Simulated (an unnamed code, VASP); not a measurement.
# Co35Cu in two plane-wave programs

Aim: how closely do two programs agree when they are given the same cell, functional and k mesh? The structure shown is the end of the VASP relaxation below.

Main program and level: unnamed code; plane waves, with VASP 6.6.1 beside it; single point at PBEsol.

## 1. Set-up

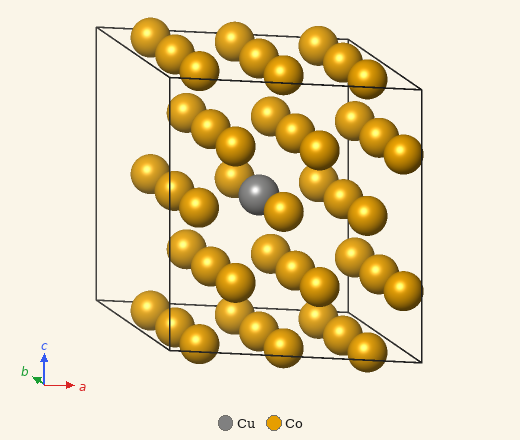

Start, viewed slightly off an axis; copper grey, cobalt orange. Some periodic images of atoms are drawn too.

The cell holds 36 atoms: 1 Cu and 35 Co. Cell: a = 7.359 Å, b = 7.359 Å, c = 7.912 Å, α = 90.0°, β = 90.0°, γ = 120.0°. It derives from Co. Nearest the centre at fractional (0.000, 0.000, 0.000): Cu1 at 0.00 Å, Co36 at 2.45 Å, Co35 at 2.45 Å, Co24 at 2.45 Å, Co23 at 2.45 Å, Co20 at 2.45 Å, Co19 at 2.45 Å, Co13 at 2.47 Å.

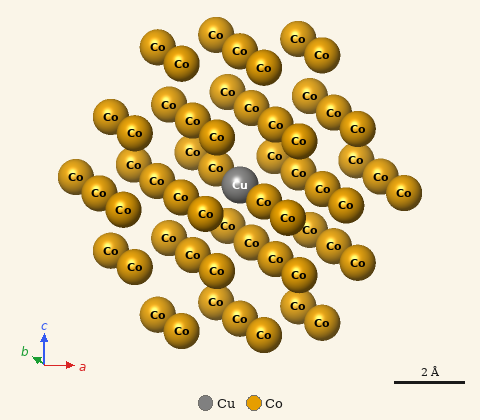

The atoms within 5 Å of the centre.

## 2. VASP: relaxation, PBEsol

This run makes the geometry at which the two programs are then compared.

Lines of VASP's logs that name or quote its potential files are left out.

Contents of INCAR:

```
SYSTEM = Co35Cu
PREC = Normal
ENCUT = 300
EDIFF = 1E-05
NELM = 120
ISMEAR = 1
SIGMA = 0.2
LREAL = Auto
ALGO = Fast
GGA = PS
NBANDS = 233
ISPIN = 2
MAGMOM = 0.6 2 2 2 2 2 2 2 2 2 2 2 2 2 2 2 2 2 2 2 2 2 2 2 2 2 2 2 2 2 2 2 2 2 2 2
LASPH = .TRUE.
LMAXMIX = 4
LORBIT = 11
LWAVE = .FALSE.
LCHARG = .TRUE.
KPAR = 4
NCORE = 2
IBRION = 2
NSW = 50
ISIF = 2
EDIFFG = -0.03
POTIM = 0.4
MAXMIX = 40
ISYM = 2
```

Contents of POSCAR:

```
Co35Cu
1.0
    7.3594550337      0.0000000000      0.0000000000
   -3.6797275170      6.3734750172      0.0000000000
    0.0000000000      0.0000000000      7.9121717524
Cu Co
1 35
Direct
    0.0000000000      0.0000000000      0.0000000000
    0.0000000000      0.0000000000      0.5000000000
    0.0000000000      0.3333333300      0.0000000000
    0.0000000000      0.3333333300      0.5000000000
    0.0000000000      0.6666666700      0.0000000000
    0.0000000000      0.6666666700      0.5000000000
    0.3333333300      0.0000000000      0.0000000000
    0.3333333300      0.0000000000      0.5000000000
    0.3333333300      0.3333333300      0.0000000000
    0.3333333300      0.3333333300      0.5000000000
    0.3333333300      0.6666666700      0.0000000000
    0.3333333300      0.6666666700      0.5000000000
    0.6666666700      0.0000000000      0.0000000000
    0.6666666700      0.0000000000      0.5000000000
    0.6666666700      0.3333333300      0.0000000000
    0.6666666700      0.3333333300      0.5000000000
    0.6666666700      0.6666666700      0.0000000000
    0.6666666700      0.6666666700      0.5000000000
    0.1111111100      0.2222222200      0.2500000000
    0.1111111100      0.2222222200      0.7500000000
    0.1111111100      0.5555555600      0.2500000000
    0.1111111100      0.5555555600      0.7500000000
    0.1111111100      0.8888888900      0.2500000000
    0.1111111100      0.8888888900      0.7500000000
    0.4444444400      0.2222222200      0.2500000000
    0.4444444400      0.2222222200      0.7500000000
    0.4444444400      0.5555555600      0.2500000000
    0.4444444400      0.5555555600      0.7500000000
    0.4444444400      0.8888888900      0.2500000000
    0.4444444400      0.8888888900      0.7500000000
    0.7777777800      0.2222222200      0.2500000000
    0.7777777800      0.2222222200      0.7500000000
    0.7777777800      0.5555555600      0.2500000000
    0.7777777800      0.5555555600      0.7500000000
    0.7777777800      0.8888888900      0.2500000000
    0.7777777800      0.8888888900      0.7500000000
```

Contents of KPOINTS:

```
Automatic mesh
0
Gamma
5 5 4
0 0 0
```

The projector-augmented-wave data sets are Cu and Co (PBE family, release 64).

Run with:

```console
$ mpirun -np 8 vasp_std
```

Numbers of over 12 decimals in the logs are rounded to 6 here.

The log of the run:

```text
[banner, memory and clock lines left out]
running    8 mpi-ranks, on    1 nodes
[...]
|                                                                             |
|               ----> ADVICE to this user running VASP <----                  |
|                                                                             |
|     You enforced a specific xc type in the INCAR file but a different       |
|     [... a line on the potential file left out ...]
|     I HOPE YOU KNOW WHAT YOU ARE DOING!                                     |
|                                                                             |

 LDA part: xc-table for (Slater+PW92), standard interpolation
 POSCAR, INCAR and KPOINTS ok, starting setup
[...]
entering main loop
       N       E                     dE             d eps       ncg     rms          rms(c)
DAV:   1     0.217257869942E+04    0.21726E+04   -0.89019E+04 13980   0.128E+03
DAV:   2    -0.573516371864E+02   -0.22299E+04   -0.20715E+04 13980   0.320E+02
DAV:   3    -0.308543923330E+03   -0.25119E+03   -0.19969E+03 13996   0.135E+02
DAV:   4    -0.318609478776E+03   -0.10066E+02   -0.99081E+01 15008   0.342E+01
[...]
RMM:  24    -0.275015825779E+03    0.79386E-04   -0.14137E-04 13975   0.382E-02    0.412E-02
RMM:  25    -0.275015843253E+03   -0.17473E-04   -0.85375E-05 13724   0.209E-02    0.561E-02
RMM:  26    -0.275015833546E+03    0.97065E-05   -0.28161E-05  9814   0.166E-02
   1 F= -.27501583E+03 E0= -.27501825E+03  d E =-.275016E+03  mag=    55.4183
[... from here on, the cycles between the ionic steps are left out ...]
   2 F= -.27503503E+03 E0= -.27503749E+03  d E =-.192000E-01  mag=    55.3841
   3 F= -.27503791E+03 E0= -.27504035E+03  d E =-.220725E-01  mag=    55.3687
   4 F= -.27503795E+03 E0= -.27504040E+03  d E =-.221180E-01  mag=    55.3673
   5 F= -.27503866E+03 E0= -.27504113E+03  d E =-.710989E-03  mag=    55.3661
 trial-energy change:   -0.000711  1 .order   -0.000669   -0.000942   -0.000397
 step:   1.5955(harm=  1.9171)  dis= 0.00216  next Energy=  -275.038753 (dE=-0.802E-03)
 reached required accuracy - stopping structural energy minimisation
```

OUTCAR, selected parts (step 2):

```text
  Total        2.0430339      2.0430339      2.1296697     -0.0000000      0.0000000     -0.0000000
  in kB        8.8199983      8.8199983      9.1940143     -0.0000000      0.0000000     -0.0000000
  external PRESSURE =       8.9446703 kB  Pullay stress =       0.0000000 kB

 POSITION                                       TOTAL-FORCE (eV/Angst)
 -----------------------------------------------------------------------------------
      0.00000      0.00000      7.91217         0.000000      0.000000      0.000000
      0.00000      0.00000      3.95609         0.000000      0.000000      0.000000
     -1.22911      2.13839      7.91217         0.008614      0.004141      0.000000
     -1.22277      2.12482      3.95609        -0.011647      0.000674      0.000000
     -2.44239      4.23984      7.91217         0.007893      0.005390      0.000000
     -2.45096      4.25211      3.95609        -0.005240     -0.010424      0.000000
     -1.21328      6.36872      0.00000        -0.000721     -0.009531      0.000000
     -1.22819      6.37002      3.95609         0.006407      0.009750      0.000000
      1.22911      2.13839      7.91217        -0.008614      0.004141      0.000000
      1.22277      2.12482      3.95609         0.011647      0.000674      0.000000
     -0.00000      4.24898      7.91217         0.000000      0.000000      0.000000
     -0.00000      4.24898      3.95609         0.000000      0.000000      0.000000
      1.21328      6.36872      0.00000         0.000721     -0.009531      0.000000
      1.22819      6.37002      3.95609        -0.006407      0.009750      0.000000
[...]
-----------------------------------------------------------------------------------
    total drift:                               -0.000072      0.000042      0.000000

  FREE ENERGIE OF THE ION-ELECTRON SYSTEM (eV)
  ---------------------------------------------------
  free  energy   TOTEN  =      -275.0386625232 eV

  energy  without entropy=     -275.0460551379  energy(sigma->0) =     -275.04112673

 reached required accuracy - stopping structural energy minimisation

 magnetization (x)
# of ion       s       p       d       tot
------------------------------------------
    1       -0.022  -0.058   0.210   0.130
    2       -0.014  -0.050   1.595   1.531
    3       -0.013  -0.047   1.640   1.580
    4       -0.014  -0.050   1.652   1.588
    5       -0.013  -0.047   1.640   1.580
    6       -0.014  -0.050   1.652   1.588
    7       -0.013  -0.047   1.640   1.580
    8       -0.014  -0.050   1.652   1.588
    9       -0.013  -0.047   1.640   1.580
   10       -0.014  -0.050   1.652   1.588
   11       -0.012  -0.049   1.643   1.581
   12       -0.013  -0.050   1.646   1.583
   13       -0.013  -0.047   1.640   1.580
[...]
--------------------------------------------------
tot         -0.509  -1.775  57.873  55.590

[... 1 further part left out ...]
```

[end of part 1 of 2]

[Lines on the potential files, build, host, timing and source positions are cut from VASP's logs without a mark.]

[Logs are printed without paths, hosts, clocks, repeated set-up lines and the standing remarks that a program may print on its own settings, such as how far it seeks lower states.]

[Hosts, paths, dates, database ids (printed as entryN), source tags and the programs' standing remarks are cut or masked in the printed files.]
